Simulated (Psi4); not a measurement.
**SiHCl2 (SMILES Cl[SiH]Cl), step by step**

Aim: a geometry optimisation (UB97-3c/def2-mTZVP), then the harmonic vibrations, then the energy (UMP2/cc-pVTZ) of SiHCl2. 

The calculation is run with Psi4 1.11.

## Step 1: The molecule

SiHCl2 has 4 atoms, charge 0, and is taken as a doublet. As SMILES, `Cl[SiH]Cl`. The shape is that of a PBE0-D4/def2-TZVP optimisation. The run starts from this shape.

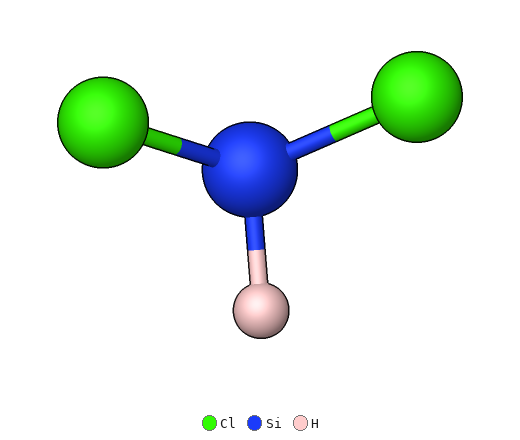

The structure, seen from a chosen angle (chlorine green, silicon blue, hydrogen pink).

## Step 2: A geometry optimisation at UB97-3c/def2-mTZVP (density fitting) (run 1)

input.dat

```
memory 1600 MB

molecule molecule1 {
  0 2
  Cl    -1.646600     0.177800     0.889400
  Si     0.187600    -0.414200     0.200000
  Cl     0.250900    -0.281300    -1.841700
  H      1.208200     0.517700     0.752400
}

set {
  reference uks
  geom_maxiter 60
}

E, wfn = optimize('b97-3c', return_wfn=True)
```

The run is started by

```console
$ psi4 input.dat output.dat -n 1
```

output.dat:

```text
Psi4 1.11 release

gradient() will perform analytic gradient computation.

   => Loading Basis Set <=

    Name: DEF2-MTZVP
    Role: ORBITAL
    Keyword: BASIS

   => B973C: Empirical Dispersion <=

        s6 =       1.000000
        s8 =       1.500000
        a1 =       0.370000
        a2 =       4.100000
        s9 =       1.000000

         ---------------------------------------------------------
                                   SCF
                              UKS Reference
                        1 Threads,   1525 MiB Core
         ---------------------------------------------------------

  ==> Geometry <==

    Molecular point group: c1
    Full point group: C1

    Geometry (in Angstrom), charge = 0, multiplicity = 2:

       Center              X                  Y                   Z               Mass
    ------------   -----------------  -----------------  -----------------  -----------------
         CL          -1.218588976214     0.326255352401     1.161806957772    34.968852682000
         SI           0.615611023786    -0.265744647599     0.472406957772    27.976926534650
         CL           0.678911023786    -0.132844647599    -1.569293042228    34.968852682000
         H            1.636211023786     0.666155352401     1.024806957772     1.007825032230

  Running in c1 symmetry.

  Rotational constants: A =      0.53220  B =      0.08494  C =      0.07416 [cm^-1]
  Rotational constants: A =  15954.95691  B =   2546.31484  C =   2223.34049 [MHz]
  Nuclear repulsion =  179.837223157490143

  Charge       = 0
  Multiplicity = 2
  Electrons    = 49
  Nalpha       = 25
  Nbeta        = 24

  ==> Algorithm <==

  SCF Algorithm Type is DF.
  DIIS enabled.
  MOM disabled.
  Fractional occupation disabled.
  Guess Type is SAD.
  Energy threshold   = 1.00e-08
  Density threshold  = 1.00e-08
  Integral threshold = 1.00e-12

  ==> Primary Basis <==

  Basis Set: DEF2-MTZVP
    Blend: DEF2-MTZVP
    Number of shells: 33
    Number of basis functions: 69
    Number of Cartesian functions: 72
    Spherical Harmonics?: true
    Max angular momentum: 2

  ==> DFT Potential <==

   => LibXC <=

    Version 7.1.2

   => Composite Functional: B973C <=

    Deriv               =              1
    GGA                 =           TRUE
    Meta                =          FALSE

    Exchange Hybrid     =          FALSE
    MP2 Hybrid          =          FALSE

   => Exchange-Correlation Functionals <=

   => LibXC Density Thresholds  <==

    XC_GGA_XC_B97_3C:  1.00E-14

   => Molecular Quadrature <=

    Radial Scheme          =       TREUTLER
    Pruning Scheme         =           NONE
    Nuclear Scheme         =       TREUTLER

    Blocking Scheme        =         OCTREE
    BS radius alpha        =              1
    Pruning alpha          =              1
    Radial Points          =             75
    Spherical Points       =            302
    Total Points           =          85614
    Total Blocks           =            708
    Max Points             =            256
    Max Functions          =             66
    Weights Tolerance      =       1.00E-15

   => Loading Basis Set <=

    Name: (DEF2-MTZVP AUX)
    Role: JKFIT
    Keyword: DF_BASIS_SCF

  ==> Integral Setup <==

  DFHelper Memory: AOs need 0.016 GiB; user supplied 0.989 GiB.
  SCF_SUBTYPE=INCORE selected. In-core MEM_DF algorithm will be used.
  Using in-core AOs.

  ==> MemDFJK: Density-Fitted J/K Matrices <==

    J tasked:                   Yes
    K tasked:                    No
    wK tasked:                   No
    Memory [MiB]:              1012
    Algorithm:                 Core
    Schwarz Cutoff:           1E-12
    Mask sparsity (%):       3.2766
    Fitting Condition:        1E-10

   => Auxiliary Basis Set <=

  Basis Set: (DEF2-MTZVP AUX)
    Blend: DEF2-UNIVERSAL-JKFIT
    Number of shells: 120
    Number of basis functions: 402
    Number of Cartesian functions: 485
    Spherical Harmonics?: true
    Max angular momentum: 4

  Cached 100.0% of DFT collocation blocks in 0.129 [GiB].

  Minimum eigenvalue in the overlap matrix is 1.1784757813E-02.
  Reciprocal condition number of the overlap matrix is 2.7680810256E-03.
    Using symmetric orthogonalization.

  ==> Pre-Iterations <==

  SCF Guess: Superposition of Atomic Densities via on-the-fly atomic UHF (no occupation information).

   -------------------------
    Irrep   Nso     Nmo
   -------------------------
     A         69      69
   -------------------------
    Total      69      69
   -------------------------

  ==> Iterations <==

                           Total Energy        Delta E     RMS |[F,P]|

   @DF-UKS iter SAD: -1210.26191752398449   -1.21026e+03   0.00000e+00
   @DF-UKS iter   1: -1210.29605874184972   -3.41412e-02   6.08527e-03 ADIIS/DIIS
   @DF-UKS iter   2: -1210.31279375285112   -1.67350e-02   5.14922e-03 ADIIS/DIIS
   @DF-UKS iter   3: -1210.36692999626894   -5.41362e-02   6.87274e-04 ADIIS/DIIS
   @DF-UKS iter   4: -1210.36829054010173   -1.36054e-03   2.14449e-04 ADIIS/DIIS
   @DF-UKS iter   5: -1210.36842445891693   -1.33919e-04   7.50426e-05 DIIS
   @DF-UKS iter   6: -1210.36844045331327   -1.59944e-05   1.67366e-05 DIIS
   @DF-UKS iter   7: -1210.36844139175196   -9.38439e-07   3.06437e-06 DIIS
   @DF-UKS iter   8: -1210.36844142703194   -3.52800e-08   1.00457e-06 DIIS
   @DF-UKS iter   9: -1210.36844143083204   -3.80010e-09   3.21538e-07 DIIS
   @DF-UKS iter  10: -1210.36844143122266   -3.90628e-10   8.36637e-08 DIIS
   @DF-UKS iter  11: -1210.36844143124631   -2.36469e-11   2.60847e-08 DIIS
   @DF-UKS iter  12: -1210.36844143125199   -5.68434e-12   6.72660e-09 DIIS
  Energy and wave function converged.

[... 8 lines left out ...]
   @S^2 Expected:                7.500000000E-01
[... 2 lines left out ...]
   @S   Observed:                5.000000000E-01
[... 48 lines left out ...]
    Nuclear Repulsion Energy =            179.8372231574901434
[... 2 lines left out ...]
    DFT Exchange-Correlation Energy =     -77.6529628274355588
[... 2 lines left out ...]
    Total Energy =                      -1210.3684414312519948
[... 25 lines left out ...]
 Dipole Z            :         -1.0545698            1.3440506            0.2894807
[... 120 lines left out ...]
	Measures of convergence in internal coordinates in au.
[... 84 lines left out ...]
    Weights Tolerance      =       1.00E-15
[... 53 lines left out ...]
   @DF-UKS iter   1: -1210.36870414452210   -8.00873e-03   8.06130e-05 DIIS
[... 2 lines left out ...]
   @DF-UKS iter   4: -1210.36872663453028   -4.88553e-08   5.02558e-06 DIIS
[... 2 lines left out ...]
   @DF-UKS iter   7: -1210.36872670935963   -1.04365e-10   4.77812e-08 DIIS
[... 2 lines left out ...]
  Energy and wave function converged.
[... 10 lines left out ...]
   @S^2 Observed:                7.527768236E-01
[... 3 lines left out ...]
    Final Occupation by Irrep:
[... 11 lines left out ...]
    One-Electron Energy =               -2028.7685021174575013
[... 2 lines left out ...]
    Empirical Dispersion Energy =          -0.0169510255638720
[... 25 lines left out ...]
 Dipole X            :         -1.6342044            2.0379918            0.4037874
[... 43 lines left out ...]
    Weights Tolerance      =       1.00E-15
[... 52 lines left out ...]
	   Step    Total Energy     Delta E     Max Force     RMS Force      Max Disp      RMS Disp
[... 88 lines left out ...]
                           Total Energy        Delta E     RMS |[F,P]|
[... 3 lines left out ...]
   @DF-UKS iter   2: -1210.36877110509386    9.07584e-07   5.77189e-05 DIIS
[... 2 lines left out ...]
   @DF-UKS iter   5: -1210.36878111032775   -1.38480e-08   4.50990e-07 DIIS
[... 2 lines left out ...]
   @DF-UKS iter   8: -1210.36878111095871   -6.59384e-12   9.81039e-09 DIIS
[... 10 lines left out ...]
   @S^2 Expected:                7.500000000E-01
[... 2 lines left out ...]
   @S   Observed:                5.000000000E-01
[... 12 lines left out ...]
    Nuclear Repulsion Energy =            177.8687044794308179
[... 2 lines left out ...]
    DFT Exchange-Correlation Energy =     -77.6396790032540025
[... 2 lines left out ...]
    Total Energy =                      -1210.3687811109587074
[... 25 lines left out ...]
 Dipole Z            :         -1.0286055            1.3406857            0.3120802
[... 89 lines left out ...]
	Measures of convergence in internal coordinates in au.
[... 73 lines left out ...]
    Weights Tolerance      =       1.00E-15
[... 22 lines left out ...]
   @DF-UKS iter   1: -1210.36878194546262   -3.63977e-04   3.60995e-06 DIIS
[... 2 lines left out ...]
   @DF-UKS iter   4: -1210.36878199233024   -5.72754e-10   3.06537e-07 DIIS
[... 2 lines left out ...]
   @DF-UKS iter   7: -1210.36878199262537   -2.27374e-13   3.83020e-09 DIIS
[... 10 lines left out ...]
   @S^2 Expected:                7.500000000E-01
[... 2 lines left out ...]
   @S   Observed:                5.000000000E-01
[... 29 lines left out ...]
    Beta Virtual:

      25A     -0.160834    26A     -0.028373    27A     -0.015244
      28A      0.028458    29A      0.133187    30A      0.147385
      31A      0.149081    32A      0.157598    33A      0.278804
[... 11 lines of this table left out ...]
      67A      9.166854    68A     24.048673    69A     24.247353

    Final Occupation by Irrep:
              A
    DOCC [    24 ]
    SOCC [     1 ]
    NA   [    25 ]
    NB   [    24 ]

  @DF-UKS Final Energy: -1210.36878199262537

   => Energetics <=

    Nuclear Repulsion Energy =            177.8370334778227004
    One-Electron Energy =               -2027.2405134958332837
    Two-Electron Energy =                 716.6908604351444865
    DFT Exchange-Correlation Energy =     -77.6393653391652379
    Empirical Dispersion Energy =          -0.0167970705938192
    VV10 Nonlocal Energy =                  0.0000000000000000
    Total Energy =                      -1210.3687819926253724

  UHF NO Occupations:
  HONO-2 :   23  A 1.9997573
  HONO-1 :   24  A 1.9991533
  HONO-0 :   25  A 1.0000000
  LUNO+0 :   26  A 0.0008467
  LUNO+1 :   27  A 0.0002427
  LUNO+2 :   28  A 0.0002409
  LUNO+3 :   29  A 0.0000225

Computation Completed

Properties will be evaluated at   0.000000,   0.000000,   0.000000 [a0]

Properties computed using the SCF density matrix

 Multipole Moments:

 ------------------------------------------------------------------------------------
     Multipole            Electronic (a.u.)      Nuclear  (a.u.)        Total (a.u.)
 ------------------------------------------------------------------------------------

 L = 1.  Multiply by 2.5417464519 to convert [e a0] to [Debye]
 Dipole X            :         -1.6190377            2.0355609            0.4165233
 Dipole Y            :         -0.5788006            0.4375473           -0.1412532
 Dipole Z            :         -1.0275647            1.3407064            0.3131417
 Magnitude           :                                                    0.5399091

 ------------------------------------------------------------------------------------

	total time  =          5 seconds =       0.08 minutes

         ------------------------------------------------------------
                                   SCF GRAD
         ------------------------------------------------------------

  ==> Geometry <==

    Molecular point group: c1
    Full point group: C1

    Geometry (in Angstrom), charge = 0, multiplicity = 2:

       Center              X                  Y                   Z               Mass
    ------------   -----------------  -----------------  -----------------  -----------------
         CL          -1.232264319579     0.332587093107     1.180681718360    34.968852682000
         SI           0.616196635865    -0.273442967743     0.474086616957    27.976926534650
         CL           0.692304395776    -0.133068194509    -1.589373745224    34.968852682000
         H            1.629738262744     0.667920349333     1.020023112322     1.007825032230

  Nuclear repulsion =  177.837033477822700

   => Molecular Quadrature <=

    Radial Scheme          =       TREUTLER
    Pruning Scheme         =           NONE
    Nuclear Scheme         =       TREUTLER

    Blocking Scheme        =         OCTREE
    BS radius alpha        =              1
    Pruning alpha          =              1
    Radial Points          =             75
    Spherical Points       =            302
    Total Points           =          85599
    Total Blocks           =            709
    Max Points             =            256
    Max Functions          =             65
    Weights Tolerance      =       1.00E-15

  -Total Gradient:
     Atom            X                  Y                   Z
    ------   -----------------  -----------------  -----------------
       1        0.000083531429     0.000100525328     0.000054268364
       2       -0.000001188764     0.000144160947    -0.000024371768
       3        0.000095663094     0.000097674510     0.000036287989
       4        0.000090791888    -0.000019263512     0.000066252909

	total time  =          2 seconds =       0.03 minutes

    			-----------------------------------------

    			 OPTKING 3.0: for geometry optimizations

    			        with contributions from

    			-----------------------------------------

	                            ===> Fragment 1 <==

	 Z (Atomic Numbers)          Masses                          Geom
	      17.000000            34.968853         -2.32864208  0.62849852  2.23116509
	      14.000000            27.976927          1.16444288 -0.51673232  0.89589387
	      17.000000            34.968853          1.30826570 -0.25146244 -3.00348109
	       1.000000             1.007825          3.07975897  1.26218653  1.92756432

	 - Coordinate -           - BOHR/RAD -       - ANG/DEG -
	 R(1,2)           =         3.911029           2.069627
	 R(2,3)           =         3.911033           2.069629
	 R(2,4)           =         2.810219           1.487104
[... 5 lines of this table left out ...]
	 O(4,2,1,3)       =        -1.019104         -58.390369

	        --- Internal Coordinate Step in ANG or DEG, aJ/ANG or AJ/DEG ---
	-------------------------------------------------------------------------------
	           Coordinate      Previous         Force          Change          New
	           ----------      --------        ------          ------        ------
	               R(1,2)       2.06963        0.00009        0.00006       2.06969
	               R(2,3)       2.06963        0.00009        0.00006       2.06969
	               R(2,4)       1.48710        0.00007        0.00004       1.48714
[... 5 lines of this table left out ...]
	           O(4,2,1,3)     -58.39037       -0.00000       -0.03893     -58.42930
	-------------------------------------------------------------------------------

	                                 ==> Convergence Check <==

	Measures of convergence in internal coordinates in au.

	Criteria marked as inactive (o), active & met (*), and active & unmet ( ).

	----------------------------------------------------------------------------------------------
	   Step    Total Energy     Delta E     Max Force     RMS Force      Max Disp      RMS Disp
	----------------------------------------------------------------------------------------------
	  Convergence Criteria     1.00e-06 *    3.00e-04 *             o    1.20e-03 *             o
	----------------------------------------------------------------------------------------------
	     4   -1210.36878199   -8.82e-07 *    6.38e-05 *    3.31e-05 o    9.04e-04 *    5.39e-04 o  ~
	----------------------------------------------------------------------------------------------

Next Geometry in Ang
	Fragment 1 (Ang)

	   Cl  -1.2321781971   0.3326658668   1.1803261127
	   Si   0.6164222730  -0.2738071942   0.4743037210
	   Cl   0.6920204304  -0.1329001384  -1.5891965922
	    H   1.6297104685   0.6680377460   1.0199844609

    Final optimized geometry and variables:
    Molecular point group: c1
    Full point group: C1

    Geometry (in Angstrom), charge = 0, multiplicity = 2:

    CL          -1.232264319579     0.332587093107     1.180681718360
    SI           0.616196635865    -0.273442967743     0.474086616957
    CL           0.692304395776    -0.133068194509    -1.589373745224
    H            1.629738262744     0.667920349333     1.020023112322

    Psi4 run time: 0:00:34.64

[set-up sections that repeat, and orbital energies of the middle runs, are left out above]
```

Standard output:

```text
Optimizer: Optimization complete!
```

It took 38 s on 1 thread of Intel Xeon Platinum 8488C (Sapphire Rapids), shared host; peak memory 0.4 GiB.

Step by step:

```csv
step,energy from the first frame kept (eV),largest force (eV/Å)
0,0.0000,0.4303
1,-0.0078,0.1766
2,-0.0092,0.0206
3,-0.0093,0.0075
```

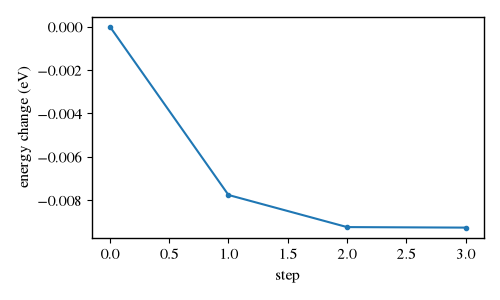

Energy along the run.

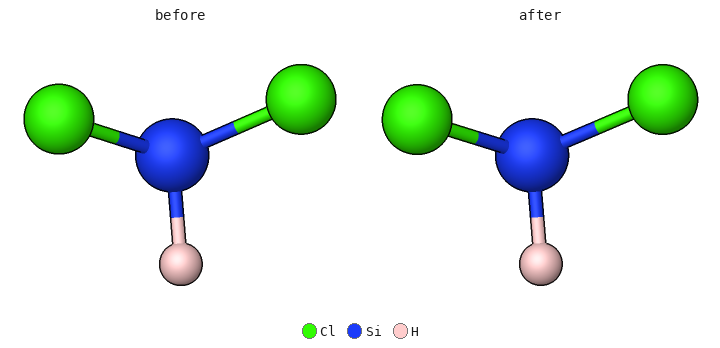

Before and after, at one scale.

After the run. Bond lengths: Cl1–Si2 2.070 Å, Si2–Cl3 2.070 Å, Si2–H4 1.487 Å. Angles: Cl1–Si2–Cl3 110.7°, Cl1–Si2–H4 107.3°, Cl3–Si2–H4 107.3°.

[end of part 1 of 2]
